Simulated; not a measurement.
**KHO (charge +1): geometry relaxation**

- system: KHO, charge +1, multiplicity 2
- method: PBE/def2-SVP, UKS

The geometry was optimised with PBE/def2-SVP. Figures and captions count atoms from 1; the log counts them from 0 in places.

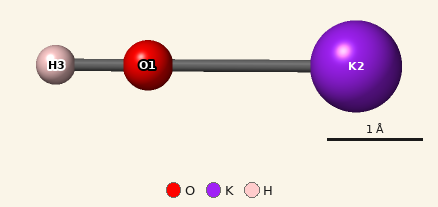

**Figure 1.** The input geometry (ball-and-stick view, seen at a tilt; atoms are numbered from 1 in the order of the input). Sticks mark near contacts.

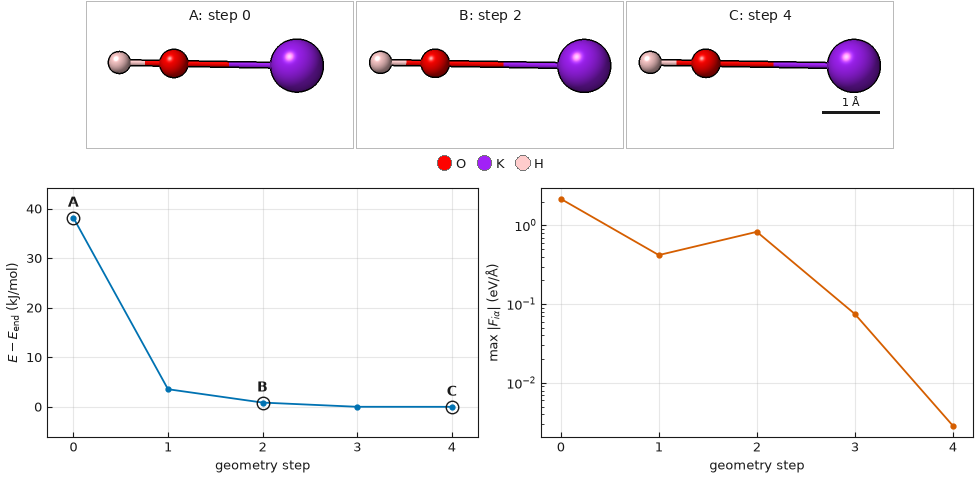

**Figure 2.** Frames of the relaxation (ball-and-stick view, seen at a tilt) above the curves, on which the letters mark them (the first geometry is step 0 here and step 1 in the log).

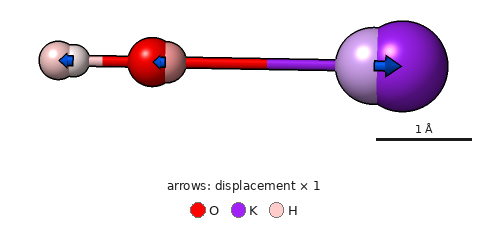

**Figure 3.** Start (faint) and end (solid) with the displacements as blue arrows, at true length (ball-and-stick view, seen at a tilt). The two geometries are laid on each other by the best rigid fit. The energy falls by 38.2 kJ/mol in 4 geometry steps. The largest force component goes from 2.2 to 0.0029 eV/Å. The atom that moves furthest after the best rigid fit is K2 (0.30 Å). By element the largest moves are K 0.30 Å, H 0.16 Å, O 0.14 Å. Among the contacts that change: O1–K2 2.191 → 2.635 Å, O1–H3 0.971 → 0.990 Å. (Atoms are counted from 1 in the order of the input.)

These pictures come from the run below.

### Input file
```yaml
crystal:
  periodic: [false, false, false]
  atoms:
    - {symbol: O, position_ang: [-0.358404, 0.045013, -0.191369]}
    - {symbol: K, position_ang: [1.553296, -0.314465, 0.816062]}
    - {symbol: H, position_ang: [-1.205892, 0.204653, -0.637893]}
basis:
  gaussian: {orbitals: def2-SVP}
total_charge: 1
magnetization: {spin_polarized: true, initial_magnetization: 1}
hamiltonian: {xc: {name: PBE}}
relax: {}
```

Command:
```bash
dft run run.yaml --threads 1 --pin off --max-ram 3480MiB --events-out events.jsonl --progress --plain --runs-dir runs
```

### The program's output
```
The last accepted step is kept in runs//last_step.txt (removed where the run ends without a failure and the disk answers)
Functional definition: PBE
  name "PBE"
  parameter kappa = 0.804
  parameter beta = 0.06672455060314922
  exchange = pbe_x(kappa = kappa, mu = beta*pi^2/3)
  correlation = pbe_c(beta = beta)
477 factors; their error is unknown
mean field evaluation 1: about -18320.4880 eV, gradient 9.1e1 eV
mean field evaluation 2: about -18070.8915 eV, gradient 1.2e2 eV
mean field evaluation 4: about -18365.4850 eV, gradient 3.0e1 eV
mean field evaluation 8: about -18368.9039 eV, gradient 1.2e-1 eV
mean field evaluation 16: about -18368.8779 eV, gradient 3.8e-5 eV
mean field evaluation 32: about -18368.8779 eV, gradient 1.6e-5 eV
mean field evaluation 64: about -18368.8779 eV, gradient 1.4e-6 eV
mean field evaluation 96: about -18368.8779 eV, gradient 8.4e-5 eV
mean field -18368.87789629 eV, -675.0438118161 hartree, gradient 2.5e-10 eV, S^2 0.751698; 4 other end points of the search recorded, 0 dependent functions left out
the calculation of the forces begins
reference -18368.87796541 eV, -675.0438143560 hartree; 14, 13 occupied and 29, 30 virtual orbitals, 477 factors
relax step   1: F+E_penalty+E_count = -18368.87789629 eV  Δ(F+E_penalty+E_count) = +0.000e0 eV  max|allowed force component| = 2.169e0 eV/Å  Δτ_max = 0.0000 Å  (369 SCF iters, accepted)
these checks for a lower state are left out or cut short: starts, cluster_reference, orbital_swaps, neighbouring_geometries, increment
477 factors; their error is unknown
mean field evaluation 128: about -18369.2366 eV, gradient 1.3e-4 eV
mean field -18369.23657302 eV, -675.0569929426 hartree, gradient 1.8e-10 eV, S^2 0.751785; 0 other end points of the search recorded, 0 dependent functions left out
the calculation of the forces begins
reference -18369.23664887 eV, -675.0569957301 hartree; 14, 13 occupied and 29, 30 virtual orbitals, 477 factors
relax step   2: F+E_penalty+E_count = -18369.23657302 eV  Δ(F+E_penalty+E_count) = -3.587e-1 eV  max|allowed force component| = 4.191e-1 eV/Å  Δτ_max = 0.1846 Å  (180 SCF iters, accepted)
these checks for a lower state are left out or cut short: starts, cluster_reference, orbital_swaps, neighbouring_geometries, increment
477 factors; their error is unknown
mean field evaluation 160: about -18369.2645 eV, gradient 9.2e-4 eV
mean field -18369.26452551 eV, -675.0580201779 hartree, gradient 2.8e-10 eV, S^2 0.751764; 0 other end points of the search recorded, 0 dependent functions left out
the calculation of the forces begins
reference -18369.26460426 eV, -675.0580230718 hartree; 14, 13 occupied and 29, 30 virtual orbitals, 477 factors
relax step   3: F+E_penalty+E_count = -18369.26452551 eV  Δ(F+E_penalty+E_count) = -2.795e-2 eV  max|allowed force component| = 8.272e-1 eV/Å  Δτ_max = 0.1240 Å  (167 SCF iters, accepted)
these checks for a lower state are left out or cut short: starts, cluster_reference, orbital_swaps, neighbouring_geometries, increment
477 factors; their error is unknown
mean field evaluation 192: about -18369.2733 eV, gradient 6.2e-5 eV
mean field -18369.27333607 eV, -675.0583439598 hartree, gradient 2.1e-10 eV, S^2 0.751809; 0 other end points of the search recorded, 0 dependent functions left out
the calculation of the forces begins
reference -18369.27341473 eV, -675.0583468506 hartree; 14, 13 occupied and 29, 30 virtual orbitals, 477 factors
relax step   4: F+E_penalty+E_count = -18369.27333607 eV  Δ(F+E_penalty+E_count) = -8.811e-3 eV  max|allowed force component| = 7.491e-2 eV/Å  Δτ_max = 0.0107 Å  (157 SCF iters, accepted)
these checks for a lower state are left out or cut short: starts, cluster_reference, orbital_swaps, neighbouring_geometries, increment
477 factors; their error is unknown
mean field -18369.27342203 eV, -675.0583471189 hartree, gradient 2.8e-12 eV, S^2 0.751813; 0 other end points of the search recorded, 0 dependent functions left out
the calculation of the forces begins
reference -18369.27350066 eV, -675.0583500086 hartree; 14, 13 occupied and 29, 30 virtual orbitals, 477 factors
relax step   5: F+E_penalty+E_count = -18369.27342203 eV  Δ(F+E_penalty+E_count) = -8.596e-5 eV  max|allowed force component| = 2.856e-3 eV/Å  Δτ_max = 0.0020 Å  (152 SCF iters, accepted)
477 factors; their error is unknown
mean field evaluation 224: about -18369.3000 eV, gradient 1.8e-2 eV
mean field evaluation 256: about -18369.2743 eV, gradient 1.3e-1 eV
mean field -18369.27342203 eV, -675.0583471189 hartree, gradient 1.8e-11 eV, S^2 0.751813; 5 other end points of the search recorded, 0 dependent functions left out
the calculation of the forces begins
reference -18369.27350066 eV, -675.0583500086 hartree; 14, 13 occupied and 29, 30 virtual orbitals, 477 factors
Total energy: -18369.27350066 eV, -675.0583500086 hartree
Atom 0 at    -0.482073     0.068402    -0.256506 Å, force     0.002856    -0.000541     0.001506 eV/Å
Atom 1 at     1.817507    -0.364199     0.955282 Å, force    -0.001521     0.000287    -0.000802 eV/Å
Atom 2 at    -1.346433     0.230998    -0.711976 Å, force    -0.001335     0.000253    -0.000704 eV/Å
Dipole moment:     0.295860    -0.055661     0.155911 e Å
```

### Trajectory as extended XYZ (Å, eV, eV/Å), 5 frames, from step=1 to step=5
```
3
Properties=species:S:1:pos:R:3:forces:R:3 step=1 energy=-18368.87790
O    -0.3584    0.0450   -0.1914   -1.2737   0.2394  -0.6712
K     1.5533   -0.3145    0.8161    2.1693  -0.4080   1.1432
H    -1.2059    0.2047   -0.6379   -0.8956   0.1686  -0.4719
3
Properties=species:S:1:pos:R:3:forces:R:3 step=2 energy=-18369.23657
O    -0.4322    0.0589   -0.2303   -0.2400   0.0452  -0.1265
K     1.7144   -0.3448    0.9009    0.4191  -0.0789   0.2209
H    -1.2931    0.2210   -0.6839   -0.1791   0.0336  -0.0944
3
Properties=species:S:1:pos:R:3:forces:R:3 step=3 energy=-18369.26453
O    -0.4930    0.0704   -0.2623    0.8272  -0.1556   0.4359
K     1.8226   -0.3651    0.9580   -0.0270   0.0051  -0.0142
H    -1.3406    0.2299   -0.7089   -0.8002   0.1506  -0.4217
3
Properties=species:S:1:pos:R:3:forces:R:3 step=4 energy=-18369.27334
O    -0.4837    0.0687   -0.2574    0.0749  -0.0141   0.0395
K     1.8192   -0.3645    0.9562   -0.0072   0.0014  -0.0038
H    -1.3466    0.2310   -0.7120   -0.0677   0.0127  -0.0357
3
Properties=species:S:1:pos:R:3:forces:R:3 step=5 energy=-18369.27342
O    -0.4821    0.0684   -0.2565    0.0029  -0.0005   0.0015
K     1.8175   -0.3642    0.9553   -0.0015   0.0003  -0.0008
H    -1.3464    0.2310   -0.7120   -0.0013   0.0003  -0.0007
```

### Summary

```csv
quantity,value
outcome,converged
total energy,−675.058350 hartree
basis functions,43
largest force,0.003 eV/Å
⟨S²⟩,0.752
SCF solution under orbital rotations,stable
hardware,"1 thread of Arm Neoverse V2, 24 GiB of memory available, shared host"
wall time,69 s
peak memory,0.13 GiB
```
